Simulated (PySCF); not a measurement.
C₄H₅ClSi: excited-state calculation

C₄H₅ClSi, computed with TDDFT HF/def2-SVPD, vertical, gas phase, core orbitals frozen in the response (PySCF 2.14.0).

The geometry comes from this level: PBE0-D3(BJ)/def2-SVP.

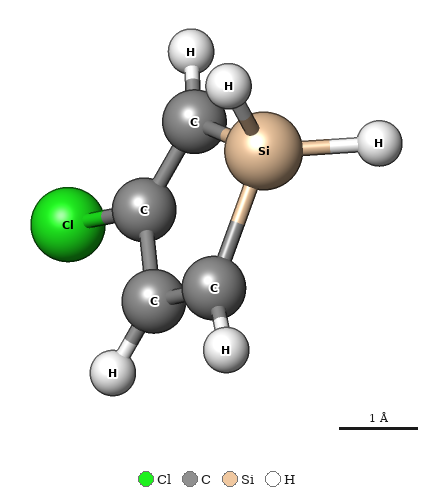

*The structure (ball-and-stick view, seen at a tilt).*

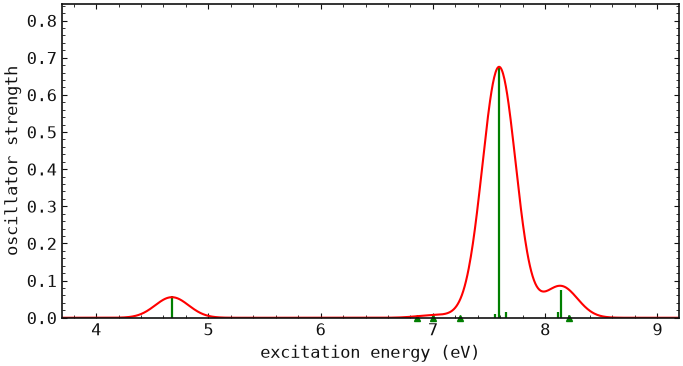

*Computed excitations as sticks (degenerate states added up, dark ones marked on the axis), with a Gaussian envelope of 0.35 eV full width at half maximum, scaled to the tallest.*

Of the 10 states the lowest lies at 4.67 eV (f = 0.057); the strongest line is at 7.59 eV, or 163 nm (f = 0.675).

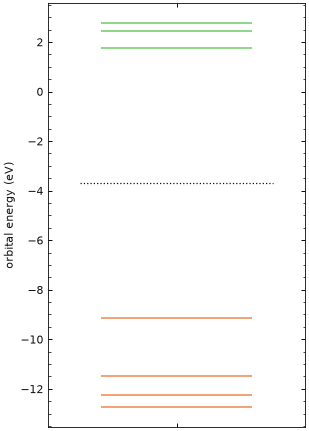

*Orbital energies near the frontier; the dotted line parts filled from empty levels, and levels within 0.02 eV of each other stand side by side.*

Highest filled −9.16 eV, lowest empty 1.74 eV, 10.90 eV apart.

The input that produced these results follows, with the program's output.

Input file
```
{"job": {"kind": "uv", "xc": "HF", "basis": "def2-SVPD", "ip": true}, "charge": 0, "multiplicity": 1}
Cl     1.286349    -0.009918    -0.109304
C     -0.432927    -0.138426    -0.255674
C     -1.111485    -1.302139    -0.265409
Si    -2.912565    -0.834225    -0.451475
C     -2.530102     1.002636    -0.498047
C     -1.194869     1.128483    -0.379275
H     -0.617118    -2.270161    -0.183344
H     -3.766326    -1.236292     0.707231
H     -3.541273    -1.350663    -1.704904
H     -3.189817     1.867392    -0.591326
H     -0.649491     2.077241    -0.366657
```

The first line tells a small driver script what to run in PySCF; the rest is the geometry in Å.

Command:
```bash
OMP_NUM_THREADS=1 python <driver script> task.json out
```

Log
```
final grid: 95368 points
cycle   1  E = -902.3433873888  dE =  1.230e+00  |g| = 4.886e-01  |ddm| = 5.503e+00
cycle   2  E = -902.4175077049  dE = -7.412e-02  |g| = 2.716e-01  |ddm| = 1.836e+00
cycle   3  E = -902.4362843802  dE = -1.878e-02  |g| = 8.212e-02  |ddm| = 1.040e+00
cycle   4  E = -902.4391025136  dE = -2.818e-03  |g| = 1.860e-02  |ddm| = 2.842e-01
cycle   5  E = -902.4392376752  dE = -1.352e-04  |g| = 6.008e-03  |ddm| = 6.546e-02
cycle   6  E = -902.4392614417  dE = -2.377e-05  |g| = 2.150e-03  |ddm| = 2.505e-02
cycle   7  E = -902.4392655262  dE = -4.084e-06  |g| = 6.442e-04  |ddm| = 1.104e-02
cycle   8  E = -902.4392659430  dE = -4.168e-07  |g| = 2.323e-04  |ddm| = 3.598e-03
cycle   9  E = -902.4392660169  dE = -7.388e-08  |g| = 1.132e-04  |ddm| = 1.217e-03
cycle  10  E = -902.4392660337  dE = -1.684e-08  |g| = 4.151e-05  |ddm| = 6.335e-04
cycle  11  E = -902.4392660364  dE = -2.699e-09  |g| = 1.677e-05  |ddm| = 2.581e-04
cycle  12  E = -902.4392660367  dE = -2.829e-10  |g| = 4.678e-06  |ddm| = 9.529e-05
converged SCF energy = -902.4392660367

Static polarisability (au): isotropic 81.171, principal 57.585 78.164 107.764

Singlet excitations
state   eV       nm        f      main configurations
  1   4.6750    265.2   0.05725   H->L 0.94
  2   6.8604    180.7   0.00004   H-3->L 0.39, H-2->L 0.34, H-4->L 0.14
  3   7.0014    177.1   0.00647   H->L+1 0.58, H->L+4 0.16
  4   7.2377    171.3   0.00317   H->L+2 0.54, H->L+11 0.10
  5   7.5573    164.1   0.00948   H-3->L 0.41, H-2->L 0.23, H-4->L 0.12
  6   7.5890    163.4   0.67545   H-1->L 0.82
  7   7.6525    162.0   0.01505   H->L+3 0.34, H->L+2 0.25, H->L+4 0.08
  8   8.1102    152.9   0.01478   H->L+5 0.43, H->L+4 0.10, H->L+8 0.08
  9   8.1435    152.2   0.07374   H->L+6 0.52, H->L+9 0.29, H-1->L 0.11
 10   8.2084    151.0   0.00004   H-4->L 0.53, H-2->L 0.18, H-7->L 0.14

Triplet excitations (Tamm-Dancoff, eV): 2.2294 3.9808 6.2570 6.7042
Vertical ionisation energy (delta-SCF) = 7.8098 eV
```

Results in brief

- outcome: converged
- total energy: −902.439266 hartree
- HOMO: −9.16 eV
- LUMO: 1.74 eV
- dipole moment: 1.37 D
- mean polarisability: 81.17 a.u.
- vertical ionisation energy: 7.81 eV
- lowest singlet excitation: 4.67 eV
- hardware: 1 CPU thread, shared host
- wall time: 22 s
- peak memory: 0.74 GiB

Hardware: one thread of Arm Neoverse V1. The machine was shared with other jobs.
